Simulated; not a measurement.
**MgS/KF: band offsets and transmission through a thin layer**

Wanted: offsets, T(E) and decay with thickness for MgS/KF. The lead is MgS rock salt(001) and the layer set into it KF rock salt(001), on a common net of side 3.765 Å (+1.8 % and -1.8 % against typed lattice constants near PBE's). Layer spacings come from each crystal relaxed along the normal on that net, and the joins take the mean spacing. The first steps treat the bulk crystals alone. PBEsol has lattice constants of its own, so the true strain differs.

Method: PBEsol DFT, plane waves, PAW files, in the first sound run; inputs show where later runs differ.

### 1. The starting structure

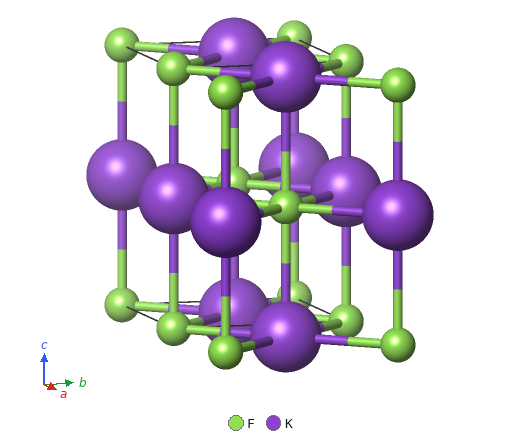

Start, viewed slightly off an axis; fluorine green, potassium purple. 2×1×1 cells are drawn. Some periodic images of atoms are drawn too.

### 2. Relaxing along the normal, strain -0.0176, crystal KF rock salt(001)

The crystal is held to the common net and relaxed along the normal.

The input, input.yaml:

```yaml
crystal:
  lattice:
    - [3.765, 0.0, 0.0]
    - [0.0, 3.765, 0.0]
    - [0.0, 0.0, 5.4868401564]
  atoms:
    - { symbol: F, position: [0.0, 0.0, 0.0] }
    - { symbol: K, position: [0.5, 0.5, 0.0] }
    - { symbol: F, position: [0.5, 0.5, 0.5] }
    - { symbol: K, position: [0.0, 0.0, 0.5] }
kpoints:
  mp_grid: { grid: [6, 6, 4] }
scf:
  occupations: { method: fixed }
  max_iter: 120
hamiltonian:
  xc: pbesol
output: {}
relax:
  f_tol: 0.01
  max_steps: 40
  cell: { fix: [a, b, angles] }
```

Run with:

```console
dft run input.yaml --threads 4 --pin off --max-ram 10240MiB --backend cpu --events-out ev --progress --plain --runs-dir out
```

Numbers of over 12 decimals in the logs are rounded to 6 here.

Log:

```text
Engine: dft, aarch64-unknown-linux-gnu
Pseudopotentials: kind: paw
Pseudopotential: F, paw, valence charge 7, recommended cutoff 420 eV (normal), F.paw
Pseudopotential: K, paw, valence charge 9, recommended cutoff 420 eV (normal), K.paw
Functional definition: PBEsol
  exchange = pbesol_x
  correlation = pbesol_c
Crystal: 4 atoms, lattice volume = 77.777 Å³
Basis set: ecut = 420 eV, 1507 PW (Γ), exchange–correlation on 54×54×80 points (8 copies of the dense FFT grid, shifted against one another)
Bands: 20, of which v1, the nominal top of the filled ones, is band 16 counted from 1 (15 counted from 0)
Symmetry: 32 space group operations
Space group: I4/mmm (ITA 139), of the structure as read, at distance tolerance 4.3e-5 Å
k-points: 30 of 144
Non-local potential: F, projectors of the file, l = 0: 2, l = 1: 2, l = 2: 1
Non-local potential: K, projectors of the file, l = 0: 3, l = 1: 2, l = 2: 2
PAW form: soft (Blöchl's): semilocal exchange-correlation on the pseudo side does not see the compensation charge
PAW frozen core: F, regenerated for the run's functional, and the local potential with it (the file was generated under x = pbe(κ = 0.804, μ = 0.219515), c = pbe(β = 0.066725))
PAW frozen core: K, regenerated for the run's functional, and the local potential with it (the file was generated under x = pbe(κ = 0.804, μ = 0.219515), c = pbe(β = 0.066725))
PAW one-centre angular grid: F, 110 points (default); XC on 64 Gauss nodes
PAW one-centre angular grid: K, 110 points (default); XC on 64 Gauss nodes
Initial density: superposition of atomic densities (neutral atoms: chi_scale 0, normalization atom), corrected by the library's trained network
Initial wavefunctions: pseudopotential atomic-orbital guess
Functional: x = pbesol(κ = 0.804, μ = 0.123457), c = pbesol(β = 0.046)
SCF iter   1: F=—  HF=-4638.209418 eV  |F-HF|=—  |Δ(HF+E_count)|=         —  Δρ=1.02e-2  dr2=5.34e-2  ethr=1.77e-3  ⟨swp⟩=4.5  Hψ=2549  notcnv=0  defer=45
preconditioner: auto → none  [insulator: Δε(μ)=5.774 eV  Ē_g=15.948 eV  n_scr=16 (ndim 8)  ℏωp=22.3 eV  f_vac=0.135  ε∞_Penn≈3.0]
SCF iter   2: F=—  HF=-4638.198579 eV  |F-HF|=—  |Δ(HF+E_count)|=   1.08e-2  Δρ=6.21e-3  dr2=1.83e-2  ethr=1.67e-4  ⟨swp⟩=2.0  Hψ=1327  notcnv=0  defer=55
SCF iter   3: F=—  HF=-4638.193443 eV  |F-HF|=—  |Δ(HF+E_count)|=   5.14e-3  Δρ=7.02e-4  dr2=1.89e-4  ethr=5.72e-5  ⟨swp⟩=2.0  Hψ=1038  notcnv=0  defer=54
SCF iter   4: F=—  HF=-4638.193483 eV  |F-HF|=—  |Δ(HF+E_count)|=   3.95e-5  Δρ=2.02e-4  dr2=8.81e-6  ethr=5.91e-7  ⟨swp⟩=2.0  Hψ=1020  notcnv=0  defer=58
SCF iter   5: F=—  HF=-4638.193417 eV  |F-HF|=—  |Δ(HF+E_count)|=   6.61e-5  Δρ=9.92e-6  dr2=2.96e-8  ethr=2.75e-8  ⟨swp⟩=2.0  Hψ=1142  notcnv=0  defer=49
SCF iter   6: F=-4638.193417 eV  HF=-4638.193417 eV  |F-HF|=2.06e-8  |Δ(HF+E_count)|=   2.57e-7  Δρ=2.51e-6  dr2=2.28e-9  ethr=9.25e-11  ⟨swp⟩=1.3  Hψ=1811  notcnv=0
SCF 1 converged in 6 iterations: F = -4638.193417 eV  dr2 = 2.28e-9
  greatest PAW one-centre occupation: 0.987 electrons in one spin orbital (limit 2), on the K atom at site 3 (counted from 0), in its partial waves of l = 0
relax step   1: F+E_penalty+E_count = -4638.19341711 eV  Δ(F+E_penalty+E_count) = +0.000e0 eV  max|allowed force component| = 1.138e-29 eV/Å  Δτ_max = 0.0000 Å  P = -1.138 GPa  Ω = 77.777 Å³  fix = [a, b, alpha, beta, gamma]  reactions: a -0.737, b -0.737 GPa  (6 SCF iters, dr2 threshold 1.00e-7 eV, accepted)
Crystal: 4 atoms, lattice volume = 75.744 Å³
Basis set: ecut = 420 eV, 1465 PW (Γ), exchange–correlation on 54×54×80 points (8 copies of the dense FFT grid, shifted against one another)
Initial density: handed on by an earlier stage of this run
Initial wavefunctions: those handed on with the density
iter 1 solved again at ethr=1.73e-5 eV; its pass at ethr=3.10e-3 eV (dr2=5.55e-3 eV) is discarded
SCF iter   1: F=—  HF=-4638.214683 eV  |F-HF|=—  |Δ(HF+E_count)|=         —  Δρ=2.60e-3  dr2=5.66e-3  ethr=1.73e-5  ⟨swp⟩=1.4  Hψ=3098  notcnv=0  defer=25
automatic band count: iteration 1 solves 19 bands in place of 20: the levels show a gap, and the empty bands left out lie too high to hold charge; the band table lists the bands solved (type scf.n_extra_bands for more)
preconditioner: auto → Resta (q_TF=auto, 2.363 Å⁻¹)  ε∞=3.0  [insulator: Δε(μ)=5.998 eV  Ē_g=15.841 eV  n_scr=20 (ndim 8)  ℏωp=22.6 eV  f_vac=0.114  ε∞_Penn≈3.0]
SCF iter   2: F=—  HF=-4638.213251 eV  |F-HF|=—  |Δ(HF+E_count)|=   1.43e-3  Δρ=1.49e-3  dr2=7.58e-4  ethr=1.73e-5  ⟨swp⟩=2.0  Hψ=964  notcnv=0  defer=29
SCF iter   3: F=—  HF=-4638.213094 eV  |F-HF|=—  |Δ(HF+E_count)|=   1.57e-4  Δρ=5.61e-4  dr2=2.29e-4  ethr=2.37e-6  ⟨swp⟩=2.0  Hψ=795  notcnv=0  defer=16
SCF iter   4: F=—  HF=-4638.213029 eV  |F-HF|=—  |Δ(HF+E_count)|=   6.47e-5  Δρ=2.26e-4  dr2=3.50e-5  ethr=7.17e-7  ⟨swp⟩=2.7  Hψ=897  notcnv=0  defer=14
SCF iter   5: F=—  HF=-4638.213030 eV  |F-HF|=—  |Δ(HF+E_count)|=   1.23e-6  Δρ=4.37e-5  dr2=1.43e-6  ethr=1.10e-7  ⟨swp⟩=2.6  Hψ=1028  notcnv=0  defer=29
SCF iter   6: F=-4638.213031 eV  HF=-4638.213031 eV  |F-HF|=4.22e-8  |Δ(HF+E_count)|=   1.15e-6  Δρ=5.06e-6  dr2=1.95e-8  ethr=1.25e-9  ⟨swp⟩=4.0  Hψ=2002  notcnv=0
SCF 2 converged in 6 iterations: F = -4638.213031 eV  dr2 = 1.95e-8
relax step   2: F+E_penalty+E_count = -4638.21303125 eV  Δ(F+E_penalty+E_count) = -1.961e-2 eV  max|allowed force component| = 6.490e-30 eV/Å  Δτ_max = 0.0000 Å  P = -0.347 GPa  Ω = 75.744 Å³  energy of the carried Pulay correction = +4.232e-3 eV  fix = [a, b, alpha, beta, gamma]  reactions: a -0.320, b -0.320 GPa  (6 SCF iters, dr2 threshold 4.00e-7 eV, accepted)
Crystal: 4 atoms, lattice volume = 75.213 Å³
iter 1 solved again at ethr=1.22e-6 eV; its pass at ethr=3.10e-3 eV (dr2=3.90e-4 eV) is discarded
SCF iter   1: F=—  HF=-4638.214820 eV  |F-HF|=—  |Δ(HF+E_count)|=         —  Δρ=6.66e-4  dr2=3.74e-4  ethr=1.22e-6  ⟨swp⟩=1.4  Hψ=2933  notcnv=0  defer=28
automatic band count: iteration 1 solves 19 bands in place of 20: the levels show a gap, and the empty bands left out lie too high to hold charge; the band table lists the bands solved (type scf.n_extra_bands for more)
preconditioner: auto → Resta (q_TF=auto, 2.366 Å⁻¹)  ε∞=3.0  [insulator: Δε(μ)=6.094 eV  Ē_g=15.889 eV  n_scr=18 (ndim 8)  ℏωp=22.7 eV  f_vac=0.115  ε∞_Penn≈3.0]
SCF iter   2: F=—  HF=-4638.214693 eV  |F-HF|=—  |Δ(HF+E_count)|=   1.27e-4  Δρ=3.89e-4  dr2=5.33e-5  ethr=1.17e-6  ⟨swp⟩=2.0  Hψ=939  notcnv=0  defer=28
SCF iter   3: F=—  HF=-4638.214682 eV  |F-HF|=—  |Δ(HF+E_count)|=   1.05e-5  Δρ=1.46e-4  dr2=1.61e-5  ethr=1.67e-7  ⟨swp⟩=2.0  Hψ=757  notcnv=0  defer=28
SCF iter   4: F=—  HF=-4638.214681 eV  |F-HF|=—  |Δ(HF+E_count)|=   1.41e-6  Δρ=2.81e-5  dr2=6.20e-7  ethr=5.02e-8  ⟨swp⟩=2.8  Hψ=1066  notcnv=0  defer=29
SCF iter   5: F=-4638.214681 eV  HF=-4638.214681 eV  |F-HF|=4.99e-8  |Δ(HF+E_count)|=   5.90e-7  Δρ=5.90e-6  dr2=2.74e-8  ethr=1.25e-9  ⟨swp⟩=4.0  Hψ=1943  notcnv=0
SCF 3 converged in 5 iterations: F = -4638.214681 eV  dr2 = 2.74e-8
relax step   3: F+E_penalty+E_count = -4638.21468141 eV  Δ(F+E_penalty+E_count) = -1.650e-3 eV  max|allowed force component| = 6.748e-30 eV/Å  Δτ_max = 0.0000 Å  P = -0.107 GPa  Ω = 75.213 Å³  energy of the carried Pulay correction = +5.356e-3 eV  fix = [a, b, alpha, beta, gamma]  reactions: a -0.206, b -0.206 GPa  (5 SCF iters, dr2 threshold 4.00e-7 eV, accepted)
[...]
relax step   4: F+E_penalty+E_count = -4638.21451595 eV  Δ(F+E_penalty+E_count) = +1.655e-4 eV  max|allowed force component| = 3.584e-29 eV/Å  Δτ_max = 0.0000 Å  P = -0.149 GPa  Ω = 75.304 Å³  energy of the carried Pulay correction = +5.164e-3 eV  fix = [a, b, alpha, beta, gamma]  reactions: a -0.225, b -0.225 GPa  (4 SCF iters, dr2 threshold 2.08e-8 eV, accepted)
[...]
relax step   5: F+E_penalty+E_count = -4638.21093301 eV  Δ(F+E_penalty+E_count) = +3.583e-3 eV  max|allowed force component| = 3.365e-29 eV/Å  Δτ_max = 0.0000 Å  P = -0.258 GPa  Ω = 75.304 Å³  fix = [a, b, alpha, beta, gamma]  reactions: a -0.298, b -0.298 GPa  stress off target by 1.78e-1 GPa on what of the cell is left free  SCF on the basis re-selected at this cell (its energy is not comparable with the rows above)  (5 SCF iters)
[...]
relax step   6: F+E_penalty+E_count = -4638.21142496 eV  Δ(F+E_penalty+E_count) = -4.920e-4 eV  max|allowed force component| = 6.607e-30 eV/Å  Δτ_max = 0.0000 Å  P = -0.171 GPa  Ω = 75.119 Å³  energy of the carried Pulay correction = +3.926e-4 eV  fix = [a, b, alpha, beta, gamma]  reactions: a -0.260, b -0.260 GPa  (5 SCF iters, dr2 threshold 7.92e-8 eV, accepted)
iter 1 solved again at ethr=5.18e-8 eV; its pass at ethr=3.10e-3 eV (dr2=1.66e-5 eV) is discarded
SCF iter   1: F=—  HF=-4638.211178 eV  |F-HF|=—  |Δ(HF+E_count)|=         —  Δρ=2.49e-5  dr2=1.16e-7  ethr=5.18e-8  ⟨swp⟩=3.1  Hψ=4198  notcnv=0  defer=56
preconditioner: auto → Resta (q_TF=auto, 2.367 Å⁻¹)  ε∞=3.0  [insulator: Δε(μ)=6.120 eV  Ē_g=16.144 eV  n_scr=18 (ndim 8)  ℏωp=22.7 eV  f_vac=0.113  ε∞_Penn≈3.0]
SCF iter   2: F=—  HF=-4638.211102 eV  |F-HF|=—  |Δ(HF+E_count)|=   7.61e-5  Δρ=1.38e-5  dr2=8.11e-8  ethr=3.62e-10  ⟨swp⟩=2.0  Hψ=1080  notcnv=0  defer=38
SCF iter   3: F=—  HF=-4638.211102 eV  |F-HF|=—  |Δ(HF+E_count)|=   6.25e-9  Δρ=7.14e-6  dr2=1.28e-8  ethr=2.53e-10  ⟨swp⟩=2.0  Hψ=768  notcnv=0  defer=38
SCF iter   4: F=—  HF=-4638.211102 eV  |F-HF|=—  |Δ(HF+E_count)|=   1.13e-8  Δρ=1.80e-6  dr2=1.32e-9  ethr=3.99e-11  ⟨swp⟩=2.2  Hψ=977  notcnv=0  defer=39
SCF iter   5: F=—  HF=-4638.211102 eV  |F-HF|=—  |Δ(HF+E_count)|=  4.21e-10  Δρ=9.69e-7  dr2=3.66e-10  ethr=4.13e-12  ⟨swp⟩=2.1  Hψ=1047  notcnv=0  defer=39
SCF iter   6: F=-4638.211102 eV  HF=-4638.211102 eV  |F-HF|=2.91e-11  |Δ(HF+E_count)|=  2.86e-10  Δρ=2.31e-7  dr2=1.84e-11  ethr=1.00e-12  ⟨swp⟩=2.0  Hψ=2160  notcnv=0
SCF 7 converged in 6 iterations: F = -4638.211102 eV  dr2 = 1.84e-11
relax step   7: F+E_penalty+E_count = -4638.21110165 eV  Δ(F+E_penalty+E_count) = +3.233e-4 eV  max|allowed force component| = 6.064e-30 eV/Å  Δτ_max = 0.0000 Å  P = -0.177 GPa  Ω = 75.119 Å³  fix = [a, b, alpha, beta, gamma]  reactions: a -0.262, b -0.262 GPa  stress off target by 7.61e-3 GPa on what of the cell is left free  SCF on the basis re-selected at this cell (its energy is not comparable with the rows above)  (6 SCF iters)
basis re-selected at this cell: Δ(F+E_penalty+E_count) = +3.233e-4 eV, ΔP = -0.006 GPa vs the last step (what re-selecting the basis moved, of the pressure what is left beyond the Pulay correction that the steps carried, after the strain that the cell walked since its last selection, with what the two solves' SCF thresholds leave and, on support functions, any second-order correction that the steps lacked; it is no m [...]
SCF converged after 6 iterations
Free energy (F): -4638.211102 eV
Harris-Foulkes:  -4638.211102 eV  (|F-HF|=2.91e-11)
Internal energy: -4638.211102 eV  (E = F + TS)
E sigma→0 (E₀):  -4638.211102 eV
Fermi energy:    1.469476 eV
--- Per-component energies (eV) ---
  E_band       = -247.267305
  E_kinetic    = 922.448333
  E_local      = -2202.935409  (includes V_loc(G=0)·N_el)
  E_nonlocal   = 174.459304
  E_hartree    = 790.891003
  E_xc         = -426.500173
  E_vxc        = -533.131917  (∫ρ·V_xc dr)
  E_paw        = -1910.508946  (= ΣΔE_a)
  E_vpaw       = -189.893711  (= ΣTr[D̂ρ^β])
  E_aug_tail   = 0.004081  (compensation charges beyond the density's cutoff)
  E_ewald      = -1986.369950
  E_core_change = 0.300656  (= ΣΔE_core)
  E_smearing   = -0.000000  (= −TS)
  E_closure    = 0.000000  (closes the sum)
  Σ components = -4638.211102   (vs F -4638.211102, Δ=0.00e0)
--- Forces (eV/Å), atoms counted from 1 ---
  atom   1  F      0.00000000     0.00000000     0.00000000
  atom   2  K      0.00000000     0.00000000     0.00000000
  atom   3  F      0.00000000     0.00000000     0.00000000
  atom   4  K     -0.00000000     0.00000000     0.00000000
  max |Σ_I F_I| component: 2.56e-29 eV/Å
--- Stress (GPa, compression-positive) ---
       -0.262318       0.000000       0.000000
        0.000000      -0.262318       0.000000
        0.000000       0.000000      -0.007605
  P = ⅓ Tr σ = -0.1774 GPa (-1.774 kbar)
--- Relaxed structure (5 steps of the walk, 5 accepted, 2 SCFs on fresh bases) ---
  F+E_penalty+E_count = -4638.21110165 eV   max|allowed force component| = 6.064e-30 eV/Å   (the final SCF, on the basis selected at the relaxed cell)
  cell:  # Å, volume = 75.1188 Å³
    - [3.765, 0, 0.0]
    - [0, 3.765, 0.0]
    - [0.0, 0.0, 5.299302]
  atoms:
    - { symbol: F, position: [0, 0, 0] }
    - { symbol: K, position: [0.5, 0.5, 0] }
    - { symbol: F, position: [0.5, 0.5, 0.5] }
    - { symbol: K, position: [0, 0, 0.5] }
```

The job ended after 3.3 s (4 threads of Arm Neoverse V2, shared host; peak memory 0.37 GiB; 12 s of CPU time).

The steps of the relaxation:

| step | energy less that of the first step (eV) | largest force component (eV/Å) | pressure (GPa) | volume (Å³) |
| --- | --- | --- | --- | --- |
| 1 | 0.0000 | 0.0000 | -1.14 | 77.78 |
| 2 | -0.0196 | 0.0000 | -0.35 | 75.74 |
| 3 | -0.0213 | 0.0000 | -0.11 | 75.21 |
| 4 | -0.0211 | 0.0000 | -0.15 | 75.30 |
| 5* | -0.0175 | 0.0000 | -0.26 | 75.30 |
| 6 | -0.0180 | 0.0000 | -0.17 | 75.12 |
| 7* | -0.0177 | 0.0000 | -0.18 | 75.12 |

Relaxation steps marked * repeat the geometry before them on a plane-wave basis chosen anew for their cell, so energy and pressure can jump there.

The run keeps the 32 symmetry operations that it works with, so distortions that break them were not tested.

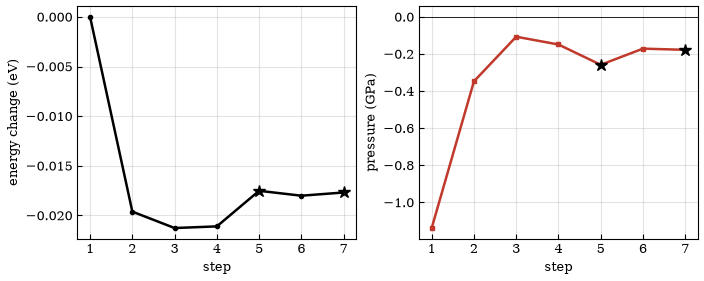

Energy and pressure along the relaxation. Stars mark steps on a basis chosen anew.

| conventional cell, symmetrised | before | after | change |
| --- | --- | --- | --- |
| a (Å) | 3.765 | 3.765 | +0.0 % |
| b (Å) | 3.765 | 3.765 | +0.0 % |
| c (Å) | 5.487 | 5.299 | -3.4 % |
| volume (Å³/atom) | 19.44 | 18.78 | -3.4 % |

Final coordinates:

```cif
data_structure
_symmetry_space_group_name_H-M 'P 1'
_symmetry_Int_Tables_number 1
_cell_length_a 3.7650
_cell_length_b 3.7650
_cell_length_c 5.2993
_cell_angle_alpha 90.000
_cell_angle_beta 90.000
_cell_angle_gamma 90.000
_cell_volume 75.12
loop_
_atom_site_label
_atom_site_type_symbol
_atom_site_fract_x
_atom_site_fract_y
_atom_site_fract_z
_atom_site_occupancy
F1 F 0.00000 0.00000 0.00000 1
K2 K 0.50000 0.50000 0.00000 1
F3 F 0.50000 0.50000 0.50000 1
K4 K 0.00000 0.00000 0.50000 1
```

Numbers from this step:

```yaml
free_energy: -4638.2111 eV
fermi_energy: 1.469 eV
pressure: -0.1774 GPa
```

The cell shrank by 3.4 % in volume.

### 3. The bulk crystal and its band edges, strain -0.0176, crystal KF rock salt(001)

The band edges of this cell are searched, off the mesh as well.

The input, input.yaml:

```yaml
crystal:
  lattice:
    - [3.765, 0.0, 0.0]
    - [0.0, 3.765, 0.0]
    - [0.0, 0.0, 5.2993016755]
  atoms:
    - { symbol: F, position: [0.0, 0.0, 0.0] }
    - { symbol: K, position: [0.5, 0.5, 0.0] }
    - { symbol: F, position: [0.5, 0.5, 0.5] }
    - { symbol: K, position: [0.0, 0.0, 0.5] }
kpoints:
  mp_grid: { grid: [6, 6, 6] }
  band_path: { path: [VBM, CBM], npoints: 24 }
scf:
  occupations: { method: fixed }
  max_iter: 120
hamiltonian:
  xc: pbesol
output:
  eigenvalues: true
checkpoint:
  write: KF.run
  compress: false
  write_wavefunctions: false
```

Log:

```text
[...]
Crystal: 4 atoms, lattice volume = 75.119 Å³
Basis set: ecut = 420 eV, 1465 PW (Γ)
Bands: 20, of which v1, the nominal top of the filled ones, is band 16 counted from 1 (15 counted from 0)
Symmetry: 32 space group operations
[...]
k-points: 40 of 216
[...]
SCF iter   1: F=—  HF=-4638.227874 eV  |F-HF|=—  |Δ(HF+E_count)|=         —  Δρ=1.06e-2  dr2=5.57e-2  ethr=1.77e-3  ⟨swp⟩=4.5  Hψ=3370  notcnv=0  defer=63
[...]
SCF iter   6: F=-4638.211120 eV  HF=-4638.211120 eV  |F-HF|=2.07e-8  |Δ(HF+E_count)|=   2.38e-6  Δρ=3.96e-6  dr2=6.22e-9  ethr=3.13e-10  ⟨swp⟩=5.8  Hψ=3232  notcnv=0
SCF 1 converged in 6 iterations: F = -4638.211120 eV  dr2 = 6.22e-9
[...]
NSCF: frozen V_eff on 40 k-points
[...]
SCF converged after 6 iterations
Free energy (F): -4638.211120 eV
[...]
Internal energy: -4638.211120 eV  (E = F + TS)
E sigma→0 (E₀):  -4638.211120 eV
Fermi energy:    1.469041 eV
[...]
--- Band table (eV; the first three rows and the last of 40) ---
  k-point 0: bands = [... 12 lower, 1.4091, 1.4618, 1.4618, 1.4690, 7.5891, 9.5773, 11.7976, 12.1300]
  k-point 1: bands = [... 12 lower, 1.4075, 1.4075, 1.4525, 1.4525, 7.8511, 9.6941, 11.3395, 11.8750]
  k-point 2: bands = [... 12 lower, 1.4070, 1.4070, 1.4320, 1.4320, 8.5224, 10.0366, 10.4084, 11.2436]
  k-point 39: bands = [... 12 lower, 1.3011, 1.3011, 1.3011, 1.3011, 11.1633, 11.1633, 11.1633, 11.1633]
```

Wall time 1.9 s (4 threads); peak memory 0.35 GiB.

In the SCF lines HF is the Harris–Foulkes energy and dr2 the Hartree energy of the density residual, in eV; the loop may stop once dr2 is under the threshold and the program's other checks hold. Hψ counts applications of the Hamiltonian.

Numbers from this step:

| Property | Result |
| --- | --- |
| gap on the k-mesh | 6.120 eV |
| gap on path | 6.120 eV, by band count; negative where bands overlap |
| edge places on path | 0, 0 1/A along the path |

Levels at VBM (eV): -0.20, -0.06, -0.06, -0.01, -0.01, 0.00, 6.12.

The searched edges give 6.12 eV, as on the mesh.

(Part 1 of 5 ends here.)

[Logs are printed without paths, hosts, clocks, repeated set-up lines and the standing remarks that a program may print on its own settings, such as how far it seeks lower states.]

[Hosts, paths, dates, database ids (printed as entryN), source tags and the programs' standing remarks are cut or masked in the printed files.]
